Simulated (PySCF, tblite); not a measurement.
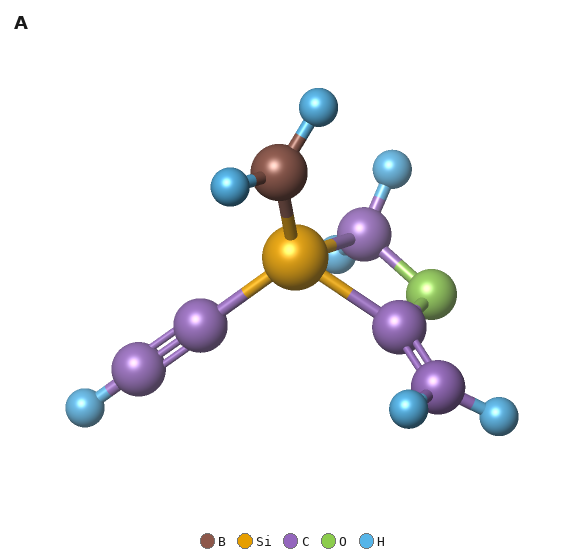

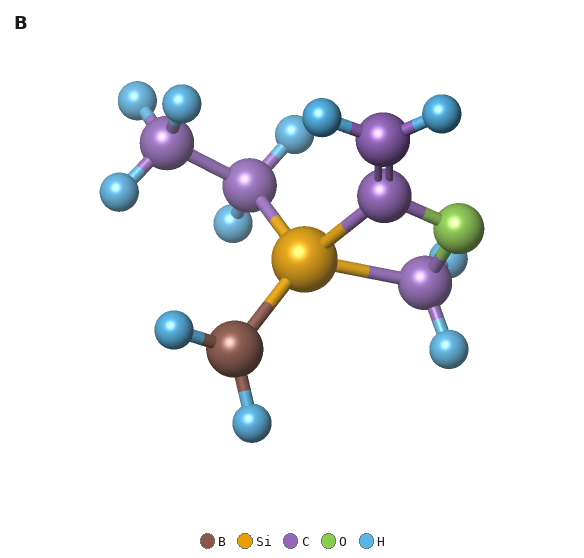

Two related species, optimised with GFN2-xTB; properties computed with PySCF 2.14.0. Both: charge 0, singlet.

**What are A and B?**

A is C5H7BOSi (B[Si@@]1(C#C)COC1=C), B is C5H11BOSi (B[Si@]1(CC)COC1=C).

Compare them. With PBE0/pcSseg-1: dipole moment (D), HOMO–LUMO gap (eV), HOMO energy (Kohn–Sham orbital) (eV), shielding of Si (ppm), Hirshfeld charge of Si (e), IAO charge of Si (e). With GFN2-xTB: mean Si–B length (Å), mean Si–C length (Å).

```json
{"quantity": "dipole moment (D)", "A": "2.46", "B": "2.84"}
{"quantity": "HOMO–LUMO gap (eV)", "A": "3.34", "B": "3.51"}
{"quantity": "HOMO energy (Kohn–Sham orbital) (eV)", "A": "−6.48", "B": "−6.32"}
{"quantity": "shielding of Si (ppm)", "A": "381.0", "B": "343.9"}
{"quantity": "Hirshfeld charge of Si (e)", "A": "0.33", "B": "0.32"}
{"quantity": "IAO charge of Si (e)", "A": "0.84", "B": "0.82"}
{"quantity": "mean Si–B length (Å)", "A": "1.942", "B": "1.948"}
{"quantity": "mean Si–C length (Å)", "A": "1.911", "B": "1.930"}
```

Each is one conformer, and GFN2-xTB frequency runs at these geometries show minima.

The geometry is semi-empirical. Around B, Si such bond lengths and angles can be off by a tenth of an ångström or more and by several degrees, and values that hang on the shape move with them.

Wall-clock times with 15 to 19 atoms in the input: PBE0/pcSseg-1 NMR shielding in PySCF (2 runs), 41 to 81 s each. They ran on one thread of Arm Neoverse N1 or Arm Neoverse V1. The times give a sense of scale. The hosts were shared with other jobs, which can slow a run.
